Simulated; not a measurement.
# Dielectric response of CaO (110) films

Wanted: ε of rocksalt CaO (110) by finite fields on slabs, and the band edges against the vacuum where run.

Main program and level: unnamed code; plane-wave DFT, PBEsol, built-in PAW.

## (1) Set-up

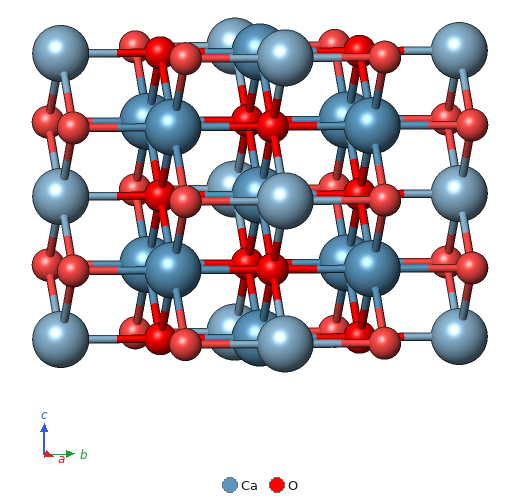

The cell as given, from the side, with the c axis up (calcium blue, oxygen red). Some periodic images of atoms are drawn too.

The cell holds 10 atoms: 5 Ca and 5 O. Its edges and angles: a = 3.401 Å, b = 4.810 Å, c = 24.802 Å, α = 90.0°, β = 90.0°, γ = 90.0°. It derives from CaO (rocksalt CaO). Vacuum lies along c.

## (2) Relaxation, 10 atoms, units 5

The structure is relaxed first, because levels and dipoles at a surface follow the positions of the outer atoms.

input.yaml reads:

```yaml
crystal:
  lattice:
    - [3.40118362, 0.0, 0.0]
    - [0.0, 4.81, 0.0]
    - [0.0, 0.0, 24.802367235]
  atoms:
    - { symbol: Ca, position: [0.5, 0.5, 0.3628685889] }
    - { symbol: O, position: [0.5, 0.0, 0.3628685889] }
    - { symbol: Ca, position: [0.0, 0.0, 0.4314342945] }
    - { symbol: O, position: [0.0, 0.5, 0.4314342945] }
    - { symbol: Ca, position: [0.5, 0.5, 0.5] }
    - { symbol: O, position: [0.5, 0.0, 0.5] }
    - { symbol: Ca, position: [0.0, 0.0, 0.5685657055] }
    - { symbol: O, position: [0.0, 0.5, 0.5685657055] }
    - { symbol: Ca, position: [0.5, 0.5, 0.6371314111] }
    - { symbol: O, position: [0.5, 0.0, 0.6371314111] }
kpoints:
  mp_grid: { grid: [8, 6, 1] }
hamiltonian:
  xc: pbesol
scf:
  occupations: { method: fixed }
  convergence: { dr2_threshold: 1.0e-09 }
efield:
  axis: 3
  dipole_correction: true
  ramp_position: 0.97
  ramp_width: 0.06
relax:
  f_tol: 0.003
  max_steps: 100
output:
  write_potential: true
  write_density: true
  volumetric_format: npy
```

Command:

```console
$ dft run input.yaml --threads 4 --pin off --max-ram 16384MiB --backend cpu --events-out ev --progress --plain --runs-dir out
```

Numbers of over 12 decimals in the logs are rounded to 6 here.

Log:

```text
Engine: dft, aarch64-unknown-linux-gnu
Pseudopotentials: kind: paw
Pseudopotential: Ca, paw, valence charge 10, recommended cutoff 420 eV (normal), Ca.paw
Pseudopotential: O, paw, valence charge 6, recommended cutoff 420 eV (normal), O.paw
Functional definition: PBEsol
  exchange = pbesol_x
  correlation = pbesol_c
Crystal: 10 atoms, lattice volume = 405.759 Å³
Basis set: ecut = 420 eV, 7901 PW (Γ), exchange–correlation on 48×72×360 points (8 copies of the dense FFT grid, shifted against one another)
Bands: 50, of which v1, the nominal top of the filled ones, is band 40 counted from 1 (39 counted from 0)
Symmetry: 4 space group operations
k-points: 20 of 48
Non-local potential: Ca, projectors of the file, l = 0: 3, l = 1: 2, l = 2: 2
Non-local potential: O, projectors of the file, l = 0: 2, l = 1: 2, l = 2: 1
PAW form: soft (Blöchl's): semilocal exchange-correlation on the pseudo side does not see the compensation charge
PAW frozen core: Ca, regenerated for the run's functional, and the local potential with it (the file was generated under x = pbe(κ = 0.804, μ = 0.219515), c = pbe(β = 0.066725))
PAW frozen core: O, regenerated for the run's functional, and the local potential with it (the file was generated under x = pbe(κ = 0.804, μ = 0.219515), c = pbe(β = 0.066725))
PAW one-centre angular grid: Ca, 110 points (default); XC on 64 Gauss nodes
PAW one-centre angular grid: O, 110 points (default); XC on 64 Gauss nodes
Initial density: superposition of atomic densities (neutral atoms: chi_scale 0, normalization atom), corrected by the library's trained network
Initial wavefunctions: pseudopotential atomic-orbital guess
Functional: x = pbesol(κ = 0.804, μ = 0.123457), c = pbesol(β = 0.046)
SCF iter   1: F=—  HF=-11786.854033 eV  |F-HF|=—  |Δ(HF+E_count)|=         —  Δρ=7.64e-3  dr2=2.13e-1  ethr=1.77e-3  p=0.000 e·Å  D=7.37e-14 V/Å  ΔV_dip=-0.00 eV  dr2_dipole=2.47e-9  V_vac-E_F(+/−)=3.61/3.61 eV  ⟨swp⟩=6.5  Hψ=4254  notcnv=0  defer=154
efield: sawtooth ramp at fractional position 0.9700 (set: `efield.ramp_position`, or a place that a band, a saddle search or an elastic batch's reference lends), width 0.0600; the density the first Hamiltonian is built on has a dipole p = 0.000 e·Å; the dipole correction subtracts the counter field D = 7.37e-14 V/Å, which shifts the + side's vacuum level by -0.00 eV against the − side's; the planar-averaged density in the ramp window peaks in size at 7.3e-6 e/Å³
preconditioner: auto → Resta (q_TF=auto, 2.081 Å⁻¹)  ε∞=1.9  [insulator: Δε(μ)=1.714 eV  Ē_g=15.969 eV  n_scr=56 (ndim 8)  ℏωp=15.4 eV  f_vac=0.605  ε∞_Penn≈1.9  vacuum switching on, ρ_ref=1.8e-2 e/Å³]
SCF iter   2: F=—  HF=-11786.826217 eV  |F-HF|=—  |Δ(HF+E_count)|=   2.78e-2  Δρ=4.68e-3  dr2=7.87e-2  ethr=2.66e-4  p=-0.000 e·Å  D=-1.36e-5 V/Å  ΔV_dip=0.00 eV  dr2_dipole=2.54e-9  V_vac-E_F(+/−)=3.74/3.74 eV  ⟨swp⟩=2.6  Hψ=1657  notcnv=0  defer=156
density mixer auto → msr1: gapped (density of states about μ 0.04 of a free-electron gas's, 56 screened modes)
SCF iter   3: F=—  HF=-11786.809637 eV  |F-HF|=—  |Δ(HF+E_count)|=   1.66e-2  Δρ=8.47e-4  dr2=2.86e-3  ethr=9.84e-5  p=-0.000 e·Å  D=-5.82e-6 V/Å  ΔV_dip=0.00 eV  dr2_dipole=2.75e-10  V_vac-E_F(+/−)=3.56/3.56 eV  ⟨swp⟩=2.0  Hψ=1393  notcnv=0  defer=158
SCF iter   4: F=—  HF=-11786.810314 eV  |F-HF|=—  |Δ(HF+E_count)|=   6.78e-4  Δρ=4.26e-4  dr2=6.97e-4  ethr=3.57e-6  p=0.000 e·Å  D=2.07e-6 V/Å  ΔV_dip=-0.00 eV  dr2_dipole=9.67e-11  V_vac-E_F(+/−)=3.51/3.51 eV  ⟨swp⟩=3.0  Hψ=1584  notcnv=0  defer=159
SCF iter   5: F=—  HF=-11786.810321 eV  |F-HF|=—  |Δ(HF+E_count)|=   7.22e-6  Δρ=1.60e-4  dr2=5.94e-5  ethr=8.72e-7  p=0.000 e·Å  D=8.95e-7 V/Å  ΔV_dip=-0.00 eV  dr2_dipole=1.45e-11  V_vac-E_F(+/−)=3.48/3.48 eV  ⟨swp⟩=2.0  Hψ=1350  notcnv=0  defer=159
SCF iter   6: F=—  HF=-11786.810357 eV  |F-HF|=—  |Δ(HF+E_count)|=   3.52e-5  Δρ=4.39e-5  dr2=6.97e-6  ethr=7.42e-8  p=-0.000 e·Å  D=-9.23e-7 V/Å  ΔV_dip=0.00 eV  dr2_dipole=1.23e-11  V_vac-E_F(+/−)=3.47/3.47 eV  ⟨swp⟩=2.0  Hψ=1338  notcnv=0  defer=157
SCF iter   7: F=—  HF=-11786.810436 eV  |F-HF|=—  |Δ(HF+E_count)|=   7.88e-5  Δρ=2.06e-5  dr2=1.59e-6  ethr=8.72e-9  p=0.000 e·Å  D=2.39e-7 V/Å  ΔV_dip=-0.00 eV  dr2_dipole=1.52e-12  V_vac-E_F(+/−)=3.47/3.47 eV  ⟨swp⟩=2.0  Hψ=1464  notcnv=0  defer=153
SCF iter   8: F=—  HF=-11786.810435 eV  |F-HF|=—  |Δ(HF+E_count)|=   1.85e-7  Δρ=5.16e-6  dr2=7.40e-8  ethr=1.99e-9  p=-0.000 e·Å  D=-2.51e-8 V/Å  ΔV_dip=0.00 eV  dr2_dipole=1.79e-14  V_vac-E_F(+/−)=3.47/3.47 eV  ⟨swp⟩=2.0  Hψ=1269  notcnv=0  defer=153
SCF iter   9: F=—  HF=-11786.810436 eV  |F-HF|=—  |Δ(HF+E_count)|=   1.88e-7  Δρ=2.24e-6  dr2=1.61e-8  ethr=9.25e-11  p=-0.000 e·Å  D=-2.59e-7 V/Å  ΔV_dip=0.00 eV  dr2_dipole=1.39e-12  V_vac-E_F(+/−)=3.47/3.47 eV  ⟨swp⟩=2.0  Hψ=1621  notcnv=0  defer=153
SCF iter  10: F=-11786.810436 eV  HF=-11786.810436 eV  |F-HF|=2.75e-10  |Δ(HF+E_count)|=   3.47e-9  Δρ=3.77e-7  dr2=4.59e-10  ethr=1.25e-12  p=0.000 e·Å  D=1.24e-7 V/Å  ΔV_dip=-0.00 eV  dr2_dipole=3.57e-13  V_vac-E_F(+/−)=3.47/3.47 eV  ⟨swp⟩=6.9  Hψ=6256  notcnv=0
SCF 1 converged in 10 iterations: F = -11786.810436 eV  dr2 = 4.59e-10
  greatest PAW one-centre occupation: 0.996 electrons in one spin orbital (limit 2), on the Ca atom at site 2 (counted from 0), in its partial waves of l = 0
relax step   1: F+E_penalty+E_count = -11786.81043552 eV  Δ(F+E_penalty+E_count) = +0.000e0 eV  max|allowed force component| = 9.006e-1 eV/Å  Δτ_max = 0.0000 Å  (10 SCF iters, accepted)
Initial density: handed on by an earlier stage of this run
Initial wavefunctions: those handed on with the density
iter 1 solved again at ethr=7.18e-4 eV; its pass at ethr=3.10e-3 eV (dr2=5.75e-1 eV) is discarded
SCF iter   1: F=—  HF=-11787.313723 eV  |F-HF|=—  |Δ(HF+E_count)|=         —  Δρ=8.80e-3  dr2=5.72e-1  ethr=7.18e-4  p=0.000 e·Å  D=1.24e-7 V/Å  ΔV_dip=-0.00 eV  dr2_dipole=1.03e-13  V_vac-E_F(+/−)=3.90/3.90 eV  ⟨swp⟩=1.2  Hψ=4216  notcnv=0  defer=120
efield: sawtooth ramp at fractional position 0.9700 (set: `efield.ramp_position`, or a place that a band, a saddle search or an elastic batch's reference lends), width 0.0600; the density the first Hamiltonian is built on has a dipole p = 0.000 e·Å; the dipole correction subtracts the counter field D = 1.24e-7 V/Å, which shifts the + side's vacuum level by -0.00 eV against the − side's; the planar-averaged density in the ramp window peaks in size at 3.1e-7 e/Å³
[...]
SCF 3 converged in 11 iterations: F = -11787.180466 eV  dr2 = 8.61e-11
relax step   3: F+E_penalty+E_count = -11787.18046591 eV  Δ(F+E_penalty+E_count) = -7.516e-3 eV  max|allowed force component| = 2.735e-1 eV/Å  Δτ_max = 0.0674 Å  (11 SCF iters, accepted)
[...]
relax step   4: F+E_penalty+E_count = -11787.19768458 eV  Δ(F+E_penalty+E_count) = -1.722e-2 eV  max|allowed force component| = 3.401e-2 eV/Å  Δτ_max = 0.0411 Å  (9 SCF iters, accepted)
[...]
relax step   5: F+E_penalty+E_count = -11787.19771136 eV  Δ(F+E_penalty+E_count) = -2.678e-5 eV  max|allowed force component| = 3.914e-2 eV/Å  Δτ_max = 0.0085 Å  (8 SCF iters, accepted)
SCF iter   1: F=—  HF=-11787.197799 eV  |F-HF|=—  |Δ(HF+E_count)|=         —  Δρ=1.51e-4  dr2=1.08e-4  ethr=1.54e-6  p=0.000 e·Å  D=4.50e-8 V/Å  ΔV_dip=-0.00 eV  dr2_dipole=5.31e-14  V_vac-E_F(+/−)=3.59/3.59 eV  ⟨swp⟩=3.0  Hψ=2045  notcnv=0  defer=160
efield: sawtooth ramp at fractional position 0.9700 (set: `efield.ramp_position`, or a place that a band, a saddle search or an elastic batch's reference lends), width 0.0600; the density the first Hamiltonian is built on has a dipole p = 0.000 e·Å; the dipole correction subtracts the counter field D = 4.50e-8 V/Å, which shifts the + side's vacuum level by -0.00 eV against the − side's; the planar-averaged density in the ramp window peaks in size at 8.7e-7 e/Å³
preconditioner: auto → Resta (q_TF=auto, 2.081 Å⁻¹)  ε∞=2.0  [insulator: Δε(μ)=2.156 eV  Ē_g=15.795 eV  n_scr=56 (ndim 8)  ℏωp=15.4 eV  f_vac=0.619  ε∞_Penn≈2.0  vacuum switching on, ρ_ref=1.8e-2 e/Å³]
SCF iter   2: F=—  HF=-11787.197780 eV  |F-HF|=—  |Δ(HF+E_count)|=   1.89e-5  Δρ=7.95e-5  dr2=2.65e-5  ethr=1.34e-7  p=-0.000 e·Å  D=-1.20e-8 V/Å  ΔV_dip=0.00 eV  dr2_dipole=2.53e-15  V_vac-E_F(+/−)=3.58/3.58 eV  ⟨swp⟩=2.0  Hψ=1477  notcnv=0  defer=155  κ⁻¹=1.0e0(r=1)
density mixer auto → broyden: gapped, where msr1 would fit the directions that read negative (density of states about μ 0.03 of a free-electron gas's, 56 screened modes)
SCF iter   3: F=—  HF=-11787.197773 eV  |F-HF|=—  |Δ(HF+E_count)|=   6.60e-6  Δρ=5.14e-5  dr2=9.70e-6  ethr=3.31e-8  p=-0.000 e·Å  D=-2.58e-8 V/Å  ΔV_dip=0.00 eV  dr2_dipole=3.33e-14  V_vac-E_F(+/−)=3.58/3.58 eV  ⟨swp⟩=2.0  Hψ=1297  notcnv=0  defer=69  κ⁻¹=1.3e-1(r=2)
SCF iter   4: F=—  HF=-11787.197772 eV  |F-HF|=—  |Δ(HF+E_count)|=   1.63e-6  Δρ=1.27e-5  dr2=4.82e-7  ethr=1.21e-8  p=0.000 e·Å  D=1.99e-8 V/Å  ΔV_dip=-0.00 eV  dr2_dipole=8.30e-15  V_vac-E_F(+/−)=3.58/3.58 eV  ⟨swp⟩=2.0  Hψ=1278  notcnv=0  defer=64  κ⁻¹=8.7e-3(r=3)
SCF iter   5: F=—  HF=-11787.197852 eV  |F-HF|=—  |Δ(HF+E_count)|=   8.03e-5  Δρ=5.17e-6  dr2=9.68e-8  ethr=6.03e-10  p=-0.000 e·Å  D=-4.52e-9 V/Å  ΔV_dip=0.00 eV  dr2_dipole=7.55e-15  V_vac-E_F(+/−)=3.58/3.58 eV  ⟨swp⟩=2.1  Hψ=1324  notcnv=0  defer=64  κ⁻¹=1.9e-3(r=4)
SCF iter   6: F=—  HF=-11787.197852 eV  |F-HF|=—  |Δ(HF+E_count)|=   1.65e-8  Δρ=1.95e-6  dr2=1.26e-8  ethr=1.21e-10  p=-0.000 e·Å  D=-2.80e-8 V/Å  ΔV_dip=0.00 eV  dr2_dipole=6.49e-15  V_vac-E_F(+/−)=3.58/3.58 eV  ⟨swp⟩=2.0  Hψ=1333  notcnv=0  defer=64  κ⁻¹=2.4e-4(r=5)
SCF iter   7: F=-11787.197852 eV  HF=-11787.197852 eV  |F-HF|=8.89e-10  |Δ(HF+E_count)|=   5.22e-9  Δρ=5.90e-7  dr2=7.84e-10  ethr=1.25e-12  p=-0.000 e·Å  D=-1.11e-8 V/Å  ΔV_dip=0.00 eV  dr2_dipole=2.12e-15  V_vac-E_F(+/−)=3.58/3.58 eV  ⟨swp⟩=6.2  Hψ=6396  notcnv=0
SCF 6 converged in 7 iterations: F = -11787.197852 eV  dr2 = 7.84e-10
relax step   6: F+E_penalty+E_count = -11787.19785200 eV  Δ(F+E_penalty+E_count) = -1.406e-4 eV  max|allowed force component| = 6.916e-5 eV/Å  Δτ_max = 0.0038 Å  (7 SCF iters, accepted)
NSCF: frozen V_eff on 20 k-points
the search or the solves at the SCF's close seem to have found levels that the self-consistency loop had missed (the run counts 2). By its estimate they hold under 1e-12 electrons; where the run keeps them, the occupations were computed again with them
WARN: The output density's exchange-correlation potential varies sharply where the density is thin. Do not read a vacuum level from v_tot or v_xc, or from such a field of the output density. On a cell that repeats whose density bears no net charge and no dipole along the vacuum's axis use v_es (v_loc + v_h of the components); under efield.dipole_correction with no amplitude use v_es + v_field, which holds any externa [...]
SCF converged after 7 iterations
Stability not checked: this state was not tested for a lower state beside it, because the mixer in use, unlike msr1, does not test its closes by its own steps (another_mixer; see scf.mixing.algorithm and scf.lower_state_search)
Free energy (F): -11787.197852 eV
Harris-Foulkes:  -11787.197852 eV  (|F-HF|=8.89e-10)
Internal energy: -11787.197852 eV  (E = F + TS)
E sigma→0 (E₀):  -11787.197852 eV
Fermi energy:    0.478044 eV
Dipole field:    D = 0.000000 V/Å  (p = 0.000000 e·Å, saw-weighted, corrected)
Work function:   Φ+ = 3.5791 eV   Φ− = 3.5791 eV
Levels:          The Fermi level and band energies are counted from a zero that moves with the ramp; work functions are not
--- Per-component energies (eV) ---
  E_band       = -1132.676758
  E_kinetic    = 2271.763363
  E_local      = -70595.941291  (includes V_loc(G=0)·N_el)
  E_nonlocal   = 564.359713
  E_hartree    = 34228.427753
  E_xc         = -1050.581453
  E_vxc        = -1328.640512  (∫ρ·V_xc dr)
  E_paw        = -4944.488821  (= ΣΔE_a)
  E_vpaw       = -501.084983  (= ΣTr[D̂ρ^β])
  E_aug_tail   = 0.012035  (compensation charges beyond the density's cutoff)
  E_efield     = 0.000000  (sawtooth field / dipole correction)
  E_vefield    = 0.000000  (∫n·V_field dr)
  E_ewald      = 27738.480438
  E_core_change = 0.770411  (= ΣΔE_core)
  E_smearing   = -0.000000  (= −TS)
  E_closure    = -0.000000  (closes the sum)
  Σ components = -11787.197852   (vs F -11787.197852, Δ=0.00e0)
--- Forces (eV/Å), atoms counted from 1 ---
  atom   1  Ca     0.00000000     0.00000000    -0.00001382
  atom   2  O      0.00000000     0.00000000     0.00001166
  atom   3  Ca     0.00000000     0.00000000     0.00000385
  atom   4  O      0.00000000     0.00000000     0.00006887
  atom   5  Ca     0.00000000     0.00000000     0.00000019
  atom   6  O      0.00000000     0.00000000    -0.00000012
  atom   7  Ca     0.00000000     0.00000000    -0.00000371
  atom   8  O      0.00000000     0.00000000    -0.00006917
  atom   9  Ca     0.00000000     0.00000000     0.00001389
  atom  10  O      0.00000000     0.00000000    -0.00001180
  max |Σ_I F_I| component: 1.72e-7 eV/Å
--- Band table (eV; the first three rows and the last of 20) ---
  k-point 0: bands = [... 36 lower, -0.0613, 0.1233, 0.2313, 0.4780, 2.6320, 2.8230, 3.5294, 4.0884, ... 6 higher]
  k-point 1: bands = [... 36 lower, -0.4269, 0.1127, 0.1965, 0.4387, 2.7998, 2.9511, 3.6042, 4.2673, ... 6 higher]
  k-point 2: bands = [... 36 lower, -0.5264, 0.0714, 0.1296, 0.3643, 3.1497, 3.2633, 3.7720, 4.7594, ... 6 higher]
  k-point 19: bands = [... 36 lower, -0.5903, -0.4986, -0.0988, -0.0964, 4.4431, 4.4515, 5.6829, 5.8204, ... 6 higher]
--- Relaxed structure (6 steps of the walk, 6 accepted, 0 SCFs on fresh bases) ---
  F+E_penalty+E_count = -11787.19785200 eV   max|allowed force component| = 6.916e-5 eV/Å
  atoms:
    - { symbol: Ca, position: [0.5, 0.5, 0.369228] }
    - { symbol: O, position: [0.5, 0.0, 0.370250] }
    - { symbol: Ca, position: [0.0, 0.0, 0.429974] }
    - { symbol: O, position: [0.0, 0.5, 0.429612] }
    - { symbol: Ca, position: [0.5, 0.5, 0.500000] }
    - { symbol: O, position: [0.5, 0.0, 0.500000] }
    - { symbol: Ca, position: [0.0, 0.0, 0.570026] }
    - { symbol: O, position: [0.0, 0.5, 0.570388] }
    - { symbol: Ca, position: [0.5, 0.5, 0.630772] }
    - { symbol: O, position: [0.5, 0.0, 0.629750] }
```

Elapsed: 58 s, on 4 threads of Arm Neoverse V1, shared host; peak memory 0.89 GiB; 3.8 min of CPU time.

Relaxation path:

```
step  energy less that of the first step (eV)  largest force component (eV/Å)
   1                                   0.0000                          0.9006
   2                                  -0.3625                          0.2772
   3                                  -0.3700                          0.2735
   4                                  -0.3872                          0.0340
   5                                  -0.3873                          0.0391
   6                                  -0.3874                          0.0001
```

Forces are held to the 4 operations that the run works with; a distortion that breaks them can't arise in this run.

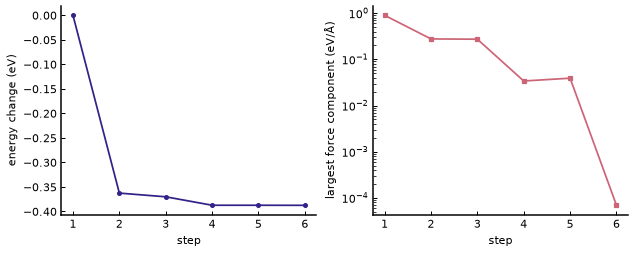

Energy and largest force along the relaxation.

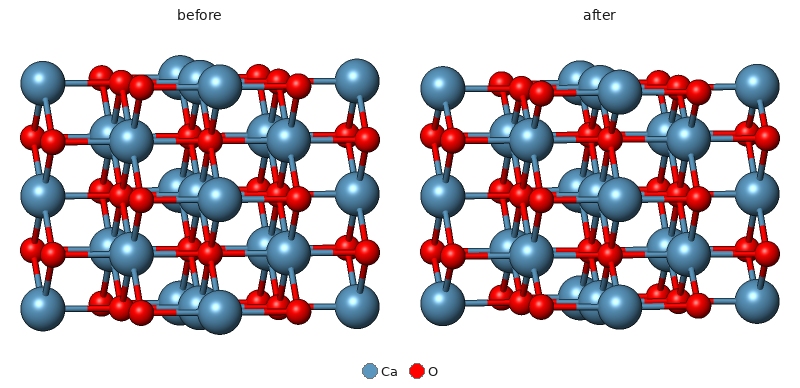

The structure before and after the relaxation, drawn at the same scale.

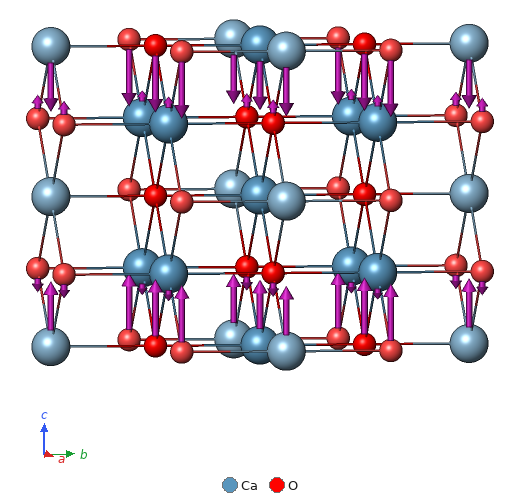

Displacements in the relaxation, exaggerated; the longest in the cell stands for 0.18 Å. Some periodic images of atoms are drawn too.

The atoms that moved most (Å):

```
atom     dx     dy      dz  length
 O10  0.000  0.000  -0.183   0.183
  O2  0.000  0.000   0.183   0.183
 Ca9  0.000  0.000  -0.158   0.158
 Ca1  0.000  0.000   0.158   0.158
  O8  0.000  0.000   0.045   0.045
  O4  0.000  0.000  -0.045   0.045
 Ca3  0.000  0.000  -0.036   0.036
 Ca7  0.000  0.000   0.036   0.036
```

This step gave:

```yaml
gap_on_the_k_mesh: 2.154 eV
dipole_along_the_normal: 7.27e-8 e·Å
ionisation_energy_upper_face: 3.579 eV
electron_affinity_upper_face: 1.425 eV
```

Running mean over 1.701 Å of the planar mean; the ramp of the sawtooth is left out. Table of electron's electrostatic potential energy less the highest filled level by z:

```
z (Å)  electron's electrostatic potential energy less the highest filled level (eV)
    4                                                                          3.58
    6                                                                          3.56
    8                                                                          1.49
   10                                                                         -5.72
   12                                                                         -4.35
   14                                                                         -4.55
   16                                                                         -3.36
   18                                                                          3.49
   20                                                                          3.58
```

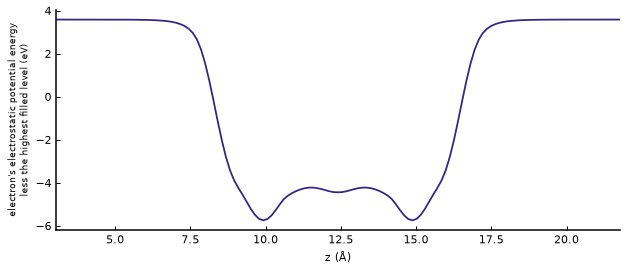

Electron's electrostatic potential energy less the highest filled level against z.

The relaxation took 6 steps and lowered the energy by 0.39 eV; the largest force on the free atoms ends at 6.9e-5 eV/Å.

The gap is 2.15 eV, with the valence edge 3.58 eV and the conduction edge 1.43 eV under the upper vacuum level.

(Continued in part 2 of 7.)

[Logs are printed without paths, hosts, clocks, repeated set-up lines and the standing remarks that a program may print on its own settings, such as how far it seeks lower states.]

[Hosts, paths, dates, database ids (printed as entryN), source tags and the programs' standing remarks are cut or masked in the printed files.]

[Maps of the electrostatic potential energy from the program leave out the sawtooth potential of an applied field or a dipole correction, so their vacuum need not be flat; planar profiles and work functions include it.]
